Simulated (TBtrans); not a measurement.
# Transmission: Ru chain with one S atom in line

The transmission of a Ru chain with one S atom in line, at zero bias (PBE in SIESTA and TBtrans, SZP basis). The grey steps count the channels that the perfect lead has open at each energy, the most that could pass. Both spins are treated alike.

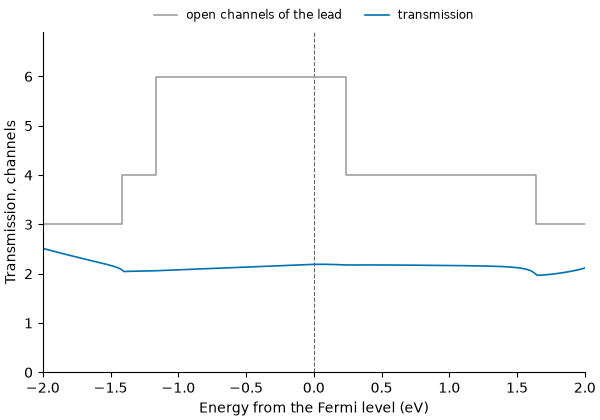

At the Fermi level the lead offers six channels for each spin, of which 2.19 get through. That makes a conductance of 2.19 G₀ (G₀ = 2e²/h). The leads are straight, evenly spaced chains, which a free chain of such atoms needn't be.

Values given without a source come from calculations.

Measured cost: 1.4 s on 4 MPI ranks of Arm Neoverse V2, shared host (TBtrans, transmission, PBE, Ru12S, 13 atoms, k-mesh 1×1×2, basis SZP, transverse mesh 1×1). The earlier runs whose files it reads are not counted.
